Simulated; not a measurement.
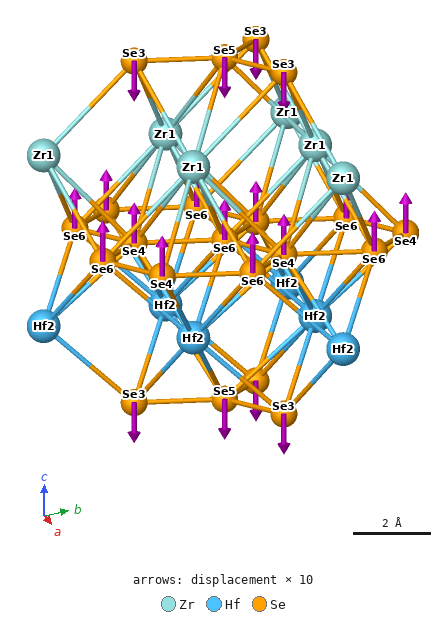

This is a relaxation of crystalline HfZrSe4 (a generated structure, set up in P6/mmm) (coarse preliminary run). The starting structure is drawn; purple arrows show the displacements (the part carried along by the change of the cell is left out), 10 times their true length.

A ball-and-stick model of the atoms within 5.8 Å of the atom that moves most (axes of the cell of the calculation), seen slightly off an axis.

These are results of DFT PBE, scalar-relativistic, plane waves, PAW, not measurements.

Input
```yaml
crystal:
  lattice:
    - [4.15263471, 0.0, 0.0]
    - [-2.07631736, 3.59628715, 0.0]
    - [0.0, 0.0, 9.11008795]
  atoms:
    - { symbol: Zr, position: [0.0, 0.0, 0.5] }
    - { symbol: Hf, position: [0.0, 0.0, 0.0] }
    - { symbol: Se, position: [0.33333333, 0.66666667, 0.76642942] }
    - { symbol: Se, position: [0.33333333, 0.66666667, 0.23357058] }
    - { symbol: Se, position: [0.66666667, 0.33333333, 0.76642942] }
    - { symbol: Se, position: [0.66666667, 0.33333333, 0.23357058] }
basis:
  ecutwfc: 420
kpoints:
  mp_grid: { grid: [6, 6, 2] }
hamiltonian:
  xc: pbe
scf:
  occupations: { method: gaussian, width: 0.1 }
  lower_state_search: "off"
output:
  forces: true
  stress: true
  eigenvalues: true
relax:
  adjacent_minimum: "off"
  f_tol: 0.04
  max_steps: 70
  cell: { stress_tol: 0.4 }
```

Run as
```bash
dft run input.yaml --threads 1 --pin off --max-ram 2560MiB --backend cpu --events-out ev --progress --plain --runs-dir out
```

**Which element moves most?**

Selenium: up to 0.11 Å, against 0.00 Å for zirconium.

**What did the optimiser do to the structure, and how much energy did it gain?**

After 9 accepted moves (12 points after the start) the energy has fallen by 1135 meV per atom. Largest force component: 0.0084 eV/Å at the start, 0.00085 eV/Å at the end. The pressure goes from 8.47 to 0.10 GPa. The line search rejected the trial steps at points 7, 10 of the run, counted from 0. The SCF was repeated once at an unchanged geometry on a basis and grid sized afresh for the cell, which shifted the energy by 1.7 meV per atom at most. The largest moves relative to the cell, 0.11 Å, are those of Se3, Se4, Se5 and Se6. Se6 goes along +c. Zr and Hf stay in place. The volume changes by −10.4 %, with a = b 4.153 → 4.751 Å (+14.4 %), c 9.110 → 6.239 Å (−31.5 %). Near-neighbour distances that change, for instance: Se3–Se4 4.854 → 3.107 Å, Zr1–Hf2 4.555 → 3.119 Å, Se3–Se4 (another image) 4.256 → 3.132 Å, Se3–Se5 2.398 → 2.743 Å. New near contacts form, among them: Zr1–Hf2 (4.56 → 3.12 Å). The space group stays P6/mmm (No. 191). Cost: 4.7 min on 1 thread of Intel(R) Xeon(R) Processor @ 2.50GHz (Skylake/Cascade Lake), with other jobs on the host, peak memory 0.52 GiB.
